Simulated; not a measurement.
# GeW2: one candidate of a structure search, part 2 of 3

The task: take a trial cell of GeW2 to zero force and stress.

DFT PBE, scalar-relativistic, plane waves, PAW. The steps go on from the part before.

### 3 Coarse relaxation

Contents of input.yaml:

```yaml
crystal:
  lattice:
    - [2.65195176, 0.0, 0.0]
    - [-1.32597588, 2.29665759, 0.0]
    - [0.0, 0.0, 11.79503466]
  atoms:
    - { symbol: Ge, position: [0.0, 0.0, 0.5] }
    - { symbol: W, position: [0.66666667, 0.33333333, 0.60526001] }
    - { symbol: W, position: [0.66666667, 0.33333333, 0.39473999] }
basis:
  ecutwfc: 420
kpoints:
  mp_grid: { grid: [6, 6, 2] }
hamiltonian:
  xc: pbe
scf:
  occupations: { method: gaussian, width: 0.1 }
  lower_state_search: "off"
output:
  forces: true
  stress: true
  eigenvalues: true
relax:
  adjacent_minimum: "off"
  f_tol: 0.04
  max_steps: 70
  cell: { stress_tol: 0.4 }
```

The run is started by

```bash
dft run input.yaml --threads 1 --pin off --max-ram 2560MiB --backend cpu --events-out ev --progress --plain --runs-dir out
```

Output:

```text
Warning: RAYON_NUM_THREADS=1 ignored (pool sized by the plan → 1); use --threads N
Engine: dft, x86_64-unknown-linux-gnu
Pseudopotentials: kind: paw
Pseudopotential: Ge, paw, valence charge 14, recommended cutoff 420 eV (normal), Ge.paw
Pseudopotential: W, paw, valence charge 14, recommended cutoff 420 eV (normal), W.paw
Functional definition: PBE
  parameter kappa = 0.804
  parameter beta = 0.06672455060314922
  exchange = pbe_x(kappa = kappa, mu = beta*pi^2/3)
  correlation = pbe_c(beta = beta)
Crystal: 3 atoms, lattice volume = 71.839 Å³
Basis set: ecut = 420 eV, 1437 PW (Γ), exchange–correlation on 36×36×160 points (8 copies of the dense FFT grid, shifted against one another)
Bands: 26, of which v1, the nominal top of the filled ones, is band 21 counted from 1 (20 counted from 0)
Symmetry: 12 space group operations
Space group: P-6m2 (ITA 187), of the structure as read, at distance tolerance 4.2e-5 Å
k-points: 14 of 72 (time reversal used)
Non-local potential: Ge, projectors of the file, l = 0: 2, l = 1: 2, l = 2: 3, l = 3: 1
Non-local potential: W, projectors of the file, l = 0: 3, l = 1: 2, l = 2: 2, l = 3: 1
PAW form: soft (Blöchl's): semilocal exchange-correlation on the pseudo side does not see the compensation charge
PAW one-centre angular grid: Ge, 590 points (default); XC on 64 Gauss nodes
PAW one-centre angular grid: W, 590 points (default); XC on 64 Gauss nodes
Initial density: superposition of atomic densities (neutral atoms: chi_scale 0, normalization atom), corrected by the library's trained network
Initial wavefunctions: pseudopotential atomic-orbital guess
Functional: x = pbe(κ = 0.804, μ = 0.2195149727645171), c = pbe(β = 0.06672455060314922)
SCF iter   1: F=—  HF=-25040.520508 eV  |F-HF|=—  |Δ(HF+E_count)|=         —  Δρ=2.93e-2  dr2=4.83e0  ethr=1.77e-3  ⟨swp⟩=8.1  Hψ=2039  notcnv=0
preconditioner: auto → LDOS  [metal: Δε(μ)=0.001 eV  Ē_g=16.028 eV  σ=0.100 eV  W_gap=0.01  n_scr=8 (ndim 8)  ℏωp=22.3 eV  f_vac=0.472  D(μ)=2.81/eV (n_scr^D=8)  β→1.0]
SCF iter   2: F=—  HF=-25039.783728 eV  |F-HF|=—  |Δ(HF+E_count)|=   7.37e-1  Δρ=2.25e-2  dr2=4.21e-1  ethr=1.77e-3  ⟨swp⟩=4.6  Hψ=1037  notcnv=0  defer=9
SCF iter   3: F=—  HF=-25039.727338 eV  |F-HF|=—  |Δ(HF+E_count)|=   5.64e-2  Δρ=7.61e-3  dr2=4.46e-2  ethr=1.00e-3  ⟨swp⟩=3.0  Hψ=947  notcnv=0  defer=9
SCF iter   4: F=—  HF=-25039.698231 eV  |F-HF|=—  |Δ(HF+E_count)|=   2.91e-2  Δρ=2.49e-3  dr2=4.56e-3  ethr=1.06e-4  ⟨swp⟩=3.4  Hψ=891  notcnv=0  defer=9
SCF iter   5: F=—  HF=-25039.698306 eV  |F-HF|=—  |Δ(HF+E_count)|=   7.43e-5  Δρ=1.10e-3  dr2=8.99e-4  ethr=1.08e-5  ⟨swp⟩=2.1  Hψ=634  notcnv=0  defer=9
SCF iter   6: F=—  HF=-25039.698448 eV  |F-HF|=—  |Δ(HF+E_count)|=   1.43e-4  Δρ=3.04e-4  dr2=1.35e-4  ethr=2.14e-6  ⟨swp⟩=2.7  Hψ=566  notcnv=0  defer=9
SCF iter   7: F=—  HF=-25039.698429 eV  |F-HF|=—  |Δ(HF+E_count)|=   1.90e-5  Δρ=6.77e-5  dr2=2.91e-6  ethr=3.22e-7  ⟨swp⟩=3.7  Hψ=808  notcnv=0  defer=9
SCF iter   8: F=—  HF=-25039.698427 eV  |F-HF|=—  |Δ(HF+E_count)|=   2.66e-6  Δρ=1.25e-5  dr2=2.15e-7  ethr=6.94e-9  ⟨swp⟩=3.3  Hψ=738  notcnv=0  defer=9
iter 9 did not close the SCF: its close was put off until two iterations running show no level that it waits for move by more than its bar (scf_convergence_deferred on its scf_iter line)
SCF iter   9: F=-25039.698427 eV  HF=-25039.698427 eV  |F-HF|=3.80e-9  |Δ(HF+E_count)|=   2.82e-8  Δρ=2.22e-6  dr2=4.79e-9  ethr=2.38e-10  ⟨swp⟩=13.6  Hψ=2395  notcnv=0
iter 10 did not close the SCF: its close was put off until two iterations running show no level that it waits for move by more than its bar (scf_convergence_deferred on its scf_iter line)
SCF iter  10: F=-25039.698427 eV  HF=-25039.698427 eV  |F-HF|=3.64e-11  |Δ(HF+E_count)|=   6.71e-9  Δρ=3.52e-7  dr2=1.11e-10  ethr=1.14e-11  ⟨swp⟩=2.6  Hψ=1380  notcnv=0
SCF iter  11: F=-25039.698427 eV  HF=-25039.698427 eV  |F-HF|=2.55e-11  |Δ(HF+E_count)|=  9.82e-11  Δρ=9.36e-8  dr2=5.16e-12  ethr=1.00e-12  ⟨swp⟩=1.4  Hψ=1040  notcnv=0
SCF 1 converged in 11 iterations: F = -25039.698427 eV  dr2 = 5.16e-12
relax step   1: F+E_penalty+E_count = -25039.69842662 eV  Δ(F+E_penalty+E_count) = +0.000e0 eV  max|allowed force component| = 3.287e1 eV/Å  Δτ_max = 0.0000 Å  P = +170.730 GPa  Ω = 71.839 Å³  (11 SCF iters, dr2 threshold 1.00e-7 eV, accepted)
Crystal: 3 atoms, lattice volume = 78.374 Å³
Basis set: ecut = 420 eV, 1559 PW (Γ), exchange–correlation on 36×36×160 points (8 copies of the dense FFT grid, shifted against one another)
Initial density: handed on by an earlier stage of this run
Initial wavefunctions: those handed on with the density
SCF iter   1: F=—  HF=-25054.095425 eV  |F-HF|=—  |Δ(HF+E_count)|=         —  Δρ=3.36e-2  dr2=5.81e0  ethr=3.10e-3  ⟨swp⟩=8.0  Hψ=1889  notcnv=0
preconditioner: auto → none  [insulator: Δε(μ)=0.477 eV  Ē_g=14.622 eV  σ=0.100 eV  W_gap=1.00  n_scr=8 (ndim 8)  ℏωp=21.4 eV  f_vac=0.451  D(μ)=0.01/eV (n_scr^D=0)  ε∞_Penn≈3.1]
SCF iter   2: F=—  HF=-25056.489451 eV  |F-HF|=—  |Δ(HF+E_count)|=    2.39e0  Δρ=5.15e-2  dr2=1.94e1  ethr=3.10e-3  ⟨swp⟩=5.2  Hψ=1201  notcnv=0  defer=6  recentre
preconditioner: auto → LDOS  [insulator: Δε(μ)=0.192 eV  Ē_g=8.237 eV  σ=0.100 eV  W_gap=0.78  n_scr=8 (ndim 8)  ℏωp=16.8 eV  f_vac=0.438  D(μ)=1.37/eV (n_scr^D=6)  ε∞_Penn≈5.1  β→1.0]
SCF iter   3: F=—  HF=-25053.156837 eV  |F-HF|=—  |Δ(HF+E_count)|=    3.33e0  Δρ=7.69e-3  dr2=9.79e-2  ethr=3.10e-3  ⟨swp⟩=5.0  Hψ=1107  notcnv=0  defer=8
SCF iter   4: F=—  HF=-25053.142677 eV  |F-HF|=—  |Δ(HF+E_count)|=   1.42e-2  Δρ=1.62e-3  dr2=6.04e-3  ethr=2.33e-4  ⟨swp⟩=2.6  Hψ=657  notcnv=0  defer=6
SCF iter   5: F=—  HF=-25053.142168 eV  |F-HF|=—  |Δ(HF+E_count)|=   5.09e-4  Δρ=5.04e-4  dr2=3.07e-4  ethr=1.44e-5  ⟨swp⟩=3.4  Hψ=673  notcnv=0  defer=6
SCF iter   6: F=—  HF=-25053.142126 eV  |F-HF|=—  |Δ(HF+E_count)|=   4.13e-5  Δρ=1.86e-4  dr2=2.43e-5  ethr=7.30e-7  ⟨swp⟩=2.6  Hψ=704  notcnv=0  defer=6
SCF iter   7: F=—  HF=-25053.142115 eV  |F-HF|=—  |Δ(HF+E_count)|=   1.18e-5  Δρ=5.96e-5  dr2=2.27e-6  ethr=5.78e-8  ⟨swp⟩=2.5  Hψ=607  notcnv=0  defer=6
SCF iter   8: F=—  HF=-25053.142114 eV  |F-HF|=—  |Δ(HF+E_count)|=   6.32e-7  Δρ=1.77e-5  dr2=4.75e-7  ethr=7.14e-10  ⟨swp⟩=12.2  Hψ=2377  notcnv=0
SCF iter   9: F=-25053.142114 eV  HF=-25053.142114 eV  |F-HF|=4.31e-8  |Δ(HF+E_count)|=   1.59e-7  Δρ=7.33e-6  dr2=6.10e-8  ethr=7.14e-10  ⟨swp⟩=6.9  Hψ=1674  notcnv=0
SCF 2 converged in 9 iterations: F = -25053.142114 eV  dr2 = 6.10e-8
relax step   2: F+E_penalty+E_count = -25053.14211406 eV  Δ(F+E_penalty+E_count) = -1.344e1 eV  max|allowed force component| = 1.332e1 eV/Å  Δτ_max = 0.1931 Å  P = +78.825 GPa  Ω = 78.374 Å³  energy of the carried Pulay correction = -4.157e-3 eV  (9 SCF iters, dr2 threshold 3.00e-7 eV, accepted)
Crystal: 3 atoms, lattice volume = 89.254 Å³
Basis set: ecut = 420 eV, 1771 PW (Γ), exchange–correlation on 36×36×160 points (8 copies of the dense FFT grid, shifted against one another)
SCF iter   1: F=—  HF=-25058.292643 eV  |F-HF|=—  |Δ(HF+E_count)|=         —  Δρ=1.64e-2  dr2=2.08e0  ethr=3.10e-3  ⟨swp⟩=7.4  Hψ=1810  notcnv=0
preconditioner: auto → LDOS  [insulator: Δε(μ)=0.125 eV  Ē_g=14.024 eV  σ=0.100 eV  W_gap=0.61  n_scr=8 (ndim 8)  ℏωp=20.0 eV  f_vac=0.455  D(μ)=1.74/eV (n_scr^D=6)  ε∞_Penn≈3.0  β→1.0]
SCF iter   2: F=—  HF=-25058.135899 eV  |F-HF|=—  |Δ(HF+E_count)|=   1.57e-1  Δρ=1.57e-2  dr2=9.96e-1  ethr=3.10e-3  ⟨swp⟩=4.0  Hψ=952  notcnv=0  defer=6
SCF iter   3: F=—  HF=-25057.983500 eV  |F-HF|=—  |Δ(HF+E_count)|=   1.52e-1  Δρ=2.44e-3  dr2=1.27e-2  ethr=2.37e-3  ⟨swp⟩=3.4  Hψ=746  notcnv=0  defer=6
SCF iter   4: F=—  HF=-25057.982579 eV  |F-HF|=—  |Δ(HF+E_count)|=   9.21e-4  Δρ=6.15e-4  dr2=4.24e-4  ethr=3.02e-5  ⟨swp⟩=2.9  Hψ=687  notcnv=0  defer=6
SCF iter   5: F=—  HF=-25057.982677 eV  |F-HF|=—  |Δ(HF+E_count)|=   9.79e-5  Δρ=1.52e-4  dr2=3.87e-5  ethr=1.01e-6  ⟨swp⟩=2.9  Hψ=683  notcnv=0  defer=6
SCF iter   6: F=—  HF=-25057.982732 eV  |F-HF|=—  |Δ(HF+E_count)|=   5.49e-5  Δρ=4.96e-5  dr2=3.97e-6  ethr=9.23e-8  ⟨swp⟩=2.4  Hψ=553  notcnv=0  defer=6
SCF iter   7: F=—  HF=-25057.982733 eV  |F-HF|=—  |Δ(HF+E_count)|=   1.68e-6  Δρ=2.57e-5  dr2=5.43e-7  ethr=9.45e-9  ⟨swp⟩=3.0  Hψ=601  notcnv=0  defer=6
SCF iter   8: F=-25057.982734 eV  HF=-25057.982734 eV  |F-HF|=1.25e-8  |Δ(HF+E_count)|=   1.56e-7  Δρ=6.92e-6  dr2=3.06e-8  ethr=7.14e-10  ⟨swp⟩=10.3  Hψ=1955  notcnv=0
SCF 3 converged in 8 iterations: F = -25057.982734 eV  dr2 = 3.06e-8
relax step   3: F+E_penalty+E_count = -25057.98273364 eV  Δ(F+E_penalty+E_count) = -4.841e0 eV  max|allowed force component| = 6.239e0 eV/Å  Δτ_max = 0.0608 Å  P = +32.506 GPa  Ω = 89.254 Å³  energy of the carried Pulay correction = -1.033e-2 eV  (8 SCF iters, dr2 threshold 3.00e-7 eV, accepted)
[... 12 lines left out ...]
relax step   4: F+E_penalty+E_count = -25059.79947359 eV  Δ(F+E_penalty+E_count) = -1.817e0 eV  max|allowed force component| = 2.316e0 eV/Å  Δτ_max = 0.0995 Å  P = +9.854 GPa  Ω = 96.523 Å³  energy of the carried Pulay correction = -1.402e-2 eV  (8 SCF iters, dr2 threshold 3.00e-7 eV, accepted)
[... 12 lines left out ...]
relax step   5: F+E_penalty+E_count = -25060.40544379 eV  Δ(F+E_penalty+E_count) = -6.060e-1 eV  max|allowed force component| = 4.972e-1 eV/Å  Δτ_max = 0.2000 Å  P = -2.759 GPa  Ω = 97.254 Å³  energy of the carried Pulay correction = -1.438e-2 eV  (8 SCF iters, dr2 threshold 3.00e-7 eV, accepted)
[... 12 lines left out ...]
relax step   6: F+E_penalty+E_count = -25060.58311687 eV  Δ(F+E_penalty+E_count) = -1.777e-1 eV  max|allowed force component| = 3.324e-1 eV/Å  Δτ_max = 0.0800 Å  P = -3.062 GPa  Ω = 94.570 Å³  energy of the carried Pulay correction = -1.306e-2 eV  (8 SCF iters, dr2 threshold 3.00e-7 eV, accepted)
[... 14 lines left out ...]
relax step   7: F+E_penalty+E_count = -25060.56601077 eV  Δ(F+E_penalty+E_count) = +1.711e-2 eV  max|allowed force component| = 7.836e-1 eV/Å  Δτ_max = 0.1766 Å  P = -0.444 GPa  Ω = 87.732 Å³  energy of the carried Pulay correction = -9.521e-3 eV  (8 SCF iters, dr2 threshold 3.00e-7 eV, rejected (line search))
[... 15 lines left out ...]
relax step   8: F+E_penalty+E_count = -25060.71744795 eV  Δ(F+E_penalty+E_count) = -1.343e-1 eV  max|allowed force component| = 2.240e-2 eV/Å  Δτ_max = 0.0905 Å  P = -1.178 GPa  Ω = 89.689 Å³  energy of the carried Pulay correction = -1.056e-2 eV  (10 SCF iters, accepted)
[... 12 lines left out ...]
relax step   9: F+E_penalty+E_count = -25060.72405471 eV  Δ(F+E_penalty+E_count) = -6.607e-3 eV  max|allowed force component| = 1.192e-2 eV/Å  Δτ_max = 0.0293 Å  P = +0.079 GPa  Ω = 87.601 Å³  energy of the carried Pulay correction = -9.450e-3 eV  (7 SCF iters, dr2 threshold 3.00e-7 eV, accepted)
Basis set: ecut = 420 eV, 1723 PW (Γ), exchange–correlation on 40×40×180 points (8 copies of the dense FFT grid, shifted against one another)
Initial wavefunctions: pseudopotential atomic-orbital guess (no wavefunctions were taken with the density)
iter 1 solved again at ethr=8.80e-7 eV; its pass at ethr=3.10e-3 eV (dr2=3.70e-4 eV) is discarded
SCF iter   1: F=—  HF=-25060.709278 eV  |F-HF|=—  |Δ(HF+E_count)|=         —  Δρ=2.18e-3  dr2=1.31e-4  ethr=8.80e-7  ⟨swp⟩=4.0  Hψ=2842  notcnv=0
preconditioner: auto → LDOS  [insulator: Δε(μ)=0.193 eV  Ē_g=13.789 eV  σ=0.100 eV  W_gap=0.60  n_scr=8 (ndim 8)  ℏωp=20.2 eV  f_vac=0.367  D(μ)=4.09/eV (n_scr^D=42)  ε∞_Penn≈3.2  β→1.0]
SCF iter   2: F=—  HF=-25060.730007 eV  |F-HF|=—  |Δ(HF+E_count)|=   2.07e-2  Δρ=1.19e-4  dr2=5.21e-5  ethr=3.11e-7  ⟨swp⟩=3.3  Hψ=632  notcnv=0
SCF iter   3: F=—  HF=-25060.729983 eV  |F-HF|=—  |Δ(HF+E_count)|=   2.37e-5  Δρ=9.53e-5  dr2=4.36e-6  ethr=1.24e-7  ⟨swp⟩=2.4  Hψ=568  notcnv=0
SCF iter   4: F=—  HF=-25060.729995 eV  |F-HF|=—  |Δ(HF+E_count)|=   1.22e-5  Δρ=3.58e-5  dr2=1.42e-6  ethr=1.04e-8  ⟨swp⟩=3.1  Hψ=598  notcnv=0
SCF iter   5: F=—  HF=-25060.729997 eV  |F-HF|=—  |Δ(HF+E_count)|=   2.08e-6  Δρ=6.70e-6  dr2=3.98e-8  ethr=3.39e-9  ⟨swp⟩=2.6  Hψ=551  notcnv=0
SCF iter   6: F=—  HF=-25060.729997 eV  |F-HF|=—  |Δ(HF+E_count)|=   8.50e-8  Δρ=2.27e-6  dr2=1.50e-8  ethr=9.47e-11  ⟨swp⟩=3.4  Hψ=687  notcnv=0
SCF iter   7: F=-25060.729997 eV  HF=-25060.729997 eV  |F-HF|=1.67e-10  |Δ(HF+E_count)|=   9.50e-9  Δρ=5.17e-7  dr2=2.11e-10  ethr=4.57e-12  ⟨swp⟩=5.7  Hψ=1904  notcnv=0
SCF 10 converged in 7 iterations: F = -25060.729997 eV  dr2 = 2.11e-10
relax step  10: F+E_penalty+E_count = -25060.72999740 eV  Δ(F+E_penalty+E_count) = -5.943e-3 eV  max|allowed force component| = 1.353e-2 eV/Å  Δτ_max = 0.0000 Å  P = +0.104 GPa  Ω = 87.601 Å³  stress off target by 2.13e-1 GPa  SCF on the basis re-selected at this cell (its energy is not comparable with the rows above)  (7 SCF iters)
basis re-selected at this cell: Δ(F+E_penalty+E_count) = -5.943e-3 eV, ΔP = +0.025 GPa vs the last step (what re-selecting the basis moved, of the pressure what is left beyond the Pulay correction that the steps carried, after the strain that the cell walked since its last selection, with what the two solves' SCF thresholds leave and, on support functions, any second-order correction that the steps lacked; it is no measure of the basis error at this ecutwfc). The dense FFT grid was sized anew with the basis: this SCF ran on 20×20×90 points, the steps before it on 18×18×80, so part of this shift can come from that change (see relax.cell in the input reference). This SCF's stress stands 2.13e-1 GPa from its target on what of the cell is left free (relax.cell.stress_tol is 4.00e-1 GPa) and its largest allowed force component is 1.35e-2 eV/Å (relax.f_tol is 4.00e-2 eV/Å): within both
SCF converged after 7 iterations
Free energy (F): -25060.729997 eV
Harris-Foulkes:  -25060.729997 eV  (|F-HF|=1.67e-10)
Internal energy: -25060.709539 eV  (E = F + TS)
E sigma→0 (E₀):  -25060.719768 eV
Entropy (-TS):   -0.020459 eV (-6.820 meV/atom)
Fermi energy:    8.134598 eV
--- Per-component energies (eV) ---
  E_band       = -719.186872
  E_kinetic    = 1007.784024
  E_local      = -16362.509920  (includes V_loc(G=0)·N_el)
  E_nonlocal   = 423.030051
  E_hartree    = 7657.210937
  E_xc         = -606.719746
  E_vxc        = -538.689431  (∫ρ·V_xc dr)
  E_paw        = -19145.334209  (= ΣΔE_a)
  E_vpaw       = -563.224035  (= ΣTr[D̂ρ^β])
  E_aug_tail   = 0.000182  (compensation charges beyond the density's cutoff)
  E_ewald      = 1965.829142
  E_smearing   = -0.020459  (= −TS)
  E_closure    = 0.000000  (closes the sum)
  Σ components = -25060.729997   (vs F -25060.729997, Δ=0.00e0)
--- Forces (eV/Å), atoms counted from 1 ---
  atom   1  Ge     0.00000000    -0.00000000     0.00000000
  atom   2  W      0.00000000     0.00000000    -0.01353476
  atom   3  W     -0.00000000     0.00000000     0.01353476
  max |Σ_I F_I| component: 2.78e-17 eV/Å
--- Stress (GPa, compression-positive) ---
        0.212789       0.000000      -0.000000
       -0.000000       0.212789       0.000000
       -0.000000       0.000000      -0.113847
  P = ⅓ Tr σ = 0.1039 GPa (1.039 kbar)
--- Band table (eV; the first three rows and the last of 14) ---
  k-point 0: bands = ["-65.7997", "-65.7997", "-30.2445", "-30.2371", "-29.4194", "-29.4194", "-29.4194", "-29.4194", "-17.0047", "-17.0047", "-16.9136", "-16.8231", "-16.8231", "-5.3789", "0.0910", "2.1503", "4.7855", "7.5894", "7.7732", "7.7732", "7.8410", "7.8410", "7.9645", "10.7748", "10.7748", "10.9607"]
  k-point 1: bands = ["-65.7997", "-65.7997", "-30.2445", "-30.2371", "-29.4194", "-29.4194", "-29.4194", "-29.4194", "-17.0047", "-17.0047", "-16.9136", "-16.8231", "-16.8231", "-5.3789", "0.0909", "2.1504", "4.7855", "7.6143", "7.7732", "7.7732", "7.8410", "7.8410", "7.9305", "10.7748", "10.7748", "10.9607"]
  k-point 2: bands = ["-65.7765", "-65.7765", "-30.2036", "-30.1974", "-29.6991", "-29.6988", "-29.4837", "-29.4836", "-17.0162", "-16.9647", "-16.8852", "-16.8469", "-16.8285", "-4.6872", "1.0682", "3.2724", "5.2317", "6.8000", "7.0378", "7.3137", "7.4665", "8.7552", "8.8680", "9.8568", "10.2882", "10.6204"]
  k-point 13: bands = ["-65.6946", "-65.6945", "-30.1754", "-30.1741", "-30.1681", "-30.1678", "-30.0576", "-30.0557", "-16.9389", "-16.9351", "-16.8895", "-16.8860", "-16.8020", "0.9883", "3.1523", "3.5039", "4.4697", "6.1482", "7.1600", "7.1806", "7.1952", "7.2025", "8.5236", "9.5525", "9.7119", "11.3527"]
--- Relaxed structure (9 steps of the walk, 8 accepted, 1 SCFs on fresh bases) ---
  F+E_penalty+E_count = -25060.72999740 eV   max|allowed force component| = 1.353e-2 eV/Å   (the final SCF, on the basis selected at the relaxed cell)
  cell:  # Å, volume = 87.6012 Å³
    - [2.7900607321961597, 1.7856005415393775e-32, 3.440147832323572e-33]
    - [-1.3950303660980798, 2.416263472183286, 6.533961959635778e-18]
    - [1.2386264058563135e-32, 3.355672523989822e-17, 12.994282703127862]
  atoms:
    - { symbol: Ge, position: [3.289549685743081e-17, 3.700743442989875e-17, 0.5] }
    - { symbol: W, position: [0.6666666666666667, 0.3333333333333334, 0.6691203979016072] }
    - { symbol: W, position: [0.6666666666666667, 0.3333333333333334, 0.33087960209839284] }
```

Wall time 69 s (1 thread of Intel Xeon at 2.50GHz (Skylake/Cascade Lake), shared host); peak memory 0.38 GiB.

The steps of the relaxation:

```csv
step,energy from step 1 (eV/cell),largest force component (eV/Å),pressure (GPa),volume (Å³)
1,0.0000,32.8709,170.73,71.84
2,-13.4437,13.3223,78.82,78.37
3,-18.2843,6.2389,32.51,89.25
4,-20.1010,2.3161,9.85,96.52
5,-20.7070,0.4972,-2.76,97.25
6,-20.8847,0.3324,-3.06,94.57
7,-20.8676,0.7836,-0.44,87.73
8,-21.0190,0.0224,-1.18,89.69
9,-21.0256,0.0119,0.08,87.60
10,-21.0316,0.0135,0.10,87.60
```

Step 1 is the start. Step 10 repeats the geometry before it on a plane-wave basis chosen anew for that cell, so its energy need not be comparable with the rows above. Step 7 was tried and not accepted.

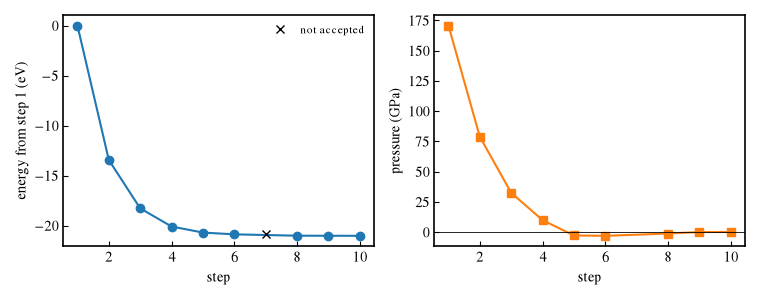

Energy and pressure along the relaxation.

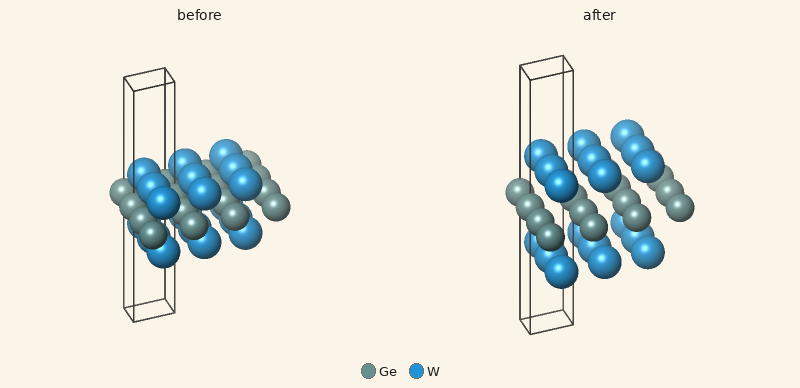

Before and after, at one scale.

|  | before | after | change |
| --- | --- | --- | --- |
| a (Å) | 2.652 | 2.790 | +5.2 % |
| b (Å) | 2.652 | 2.790 | +5.2 % |
| c (Å) | 11.795 | 12.994 | +10.2 % |
| volume (Å³/atom) | 23.95 | 29.20 | +21.9 % |
| shortest distance (Å) | 1.971 | 2.725 | +38.2 % |
| space group (0.01 Å) | P-6m2 | P-6m2 | same |

The run keeps the 12 symmetry operations of the start, so it could not have lowered the symmetry.

(Part 2 of 3 ends here.)
